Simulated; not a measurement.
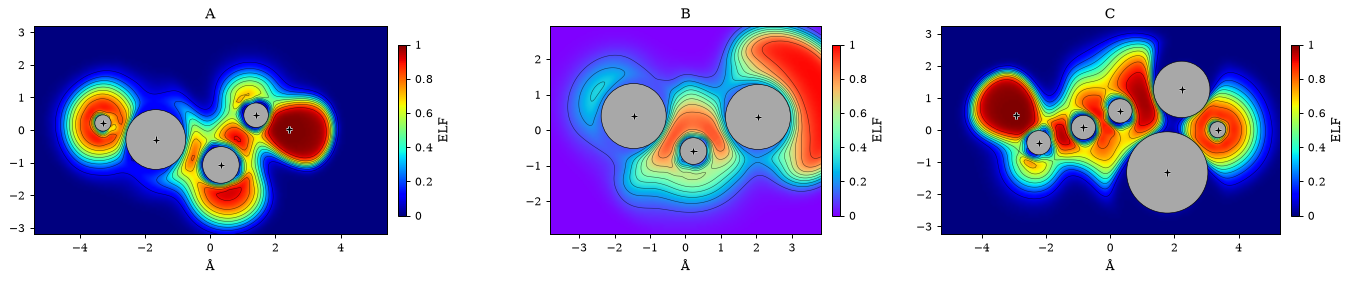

The electron localisation function of 3 systems, each on a plane through atoms (crosses mark nuclei in the plane; grey discs cover the cores).

The calculation used isolated molecule in a Gaussian basis; Kohn-Sham density functional theory, functional PBE0.

System 1: CH$_{4}$Ga$_{2}$ (SMILES [Ga][CH2][GaH2]), the plane of atoms Ga2, C1 and Ga3. Geometry: PBE-D3(BJ)/def2-SVP.

```xyz
7

C     0.6527   -1.1992   -0.8194
Ga   -1.3515   -1.5470   -0.5028
Ga    1.2852   -0.1484   -2.3368
H     0.9592   -0.7204    0.1405
H     1.0640   -2.2352   -0.8644
H     1.4048    1.4277   -2.2111
H     1.5632   -0.8568   -3.7278
```

System 2: CH$_{3}$FGaS (charge +1), the plane of atoms S4, C1 and H6. Geometry: B3LYP/6-31G*.

| atom | x (Å) | y (Å) | z (Å) |
| --- | --- | --- | --- |
| C | -0.0339 | -0.3005 | -0.4960 |
| F | 3.8766 | 0.3143 | 2.0402 |
| Ga | 2.2260 | 0.2666 | 1.6447 |
| S | 0.1133 | 0.2511 | 1.2824 |
| H | 0.3445 | -1.3133 | -0.6296 |
| H | -1.1187 | -0.2945 | -0.6426 |
| H | 0.4275 | 0.4171 | -1.1733 |

System 3: C$_{3}$H$_{3}$FLiNa, the plane of atoms C3, Li5 and Na6. Geometry: PBE-D3(BJ)/def2-SVP.

```xyz
9

C    -1.2102    0.7887    0.3071
C    -0.9818    1.9376    1.1880
C    -1.3776   -0.2588   -0.3562
F    -2.1655   -1.4070   -3.1257
Li   -1.6945   -1.8578   -1.5721
Na   -2.0409    0.5606   -2.5285
H    -1.9096    2.5225    1.3689
H    -0.6096    1.6083    2.1821
H    -0.2255    2.6418    0.7787
```

Which map belongs to which system?

Answer. Panel A is system 2, CH$_{3}$FGaS: the plane holds C, F, Ga, S and H. Ga–F (1.70 Å): the ELF peaks at about 0.80 in the valence shell of F, 0.6 Å from its nucleus, and is about 0.20 at the midpoint. Panel B is system 1, CH$_{4}$Ga$_{2}$: the plane holds C and Ga. C–Ga (1.95 Å): the ELF peaks at about 0.90 in the valence shell of C, 0.7 Å from its nucleus, and is about 0.50 at the midpoint. Panel C is system 3, C$_{3}$H$_{3}$FLiNa: the plane holds C, F, Li, Na and H. C–C (1.25 Å): the ELF peaks at about 0.85 between the atoms (a short, multiple covalent bond).

Timing: 3 timed runs behind this (inputs of 7 to 9 atoms) needed 3.9 to 7.2 s of wall time each, on 2 threads of Arm Neoverse V2 or Intel Xeon 6975P-C (Granite Rapids). Launch command: `dft run input.yaml --threads 2 --pin off --max-ram 4350MiB --events-out events.jsonl --progress --plain --runs-dir runs`. The hosts were shared, so the times are rough. The program was a development build.
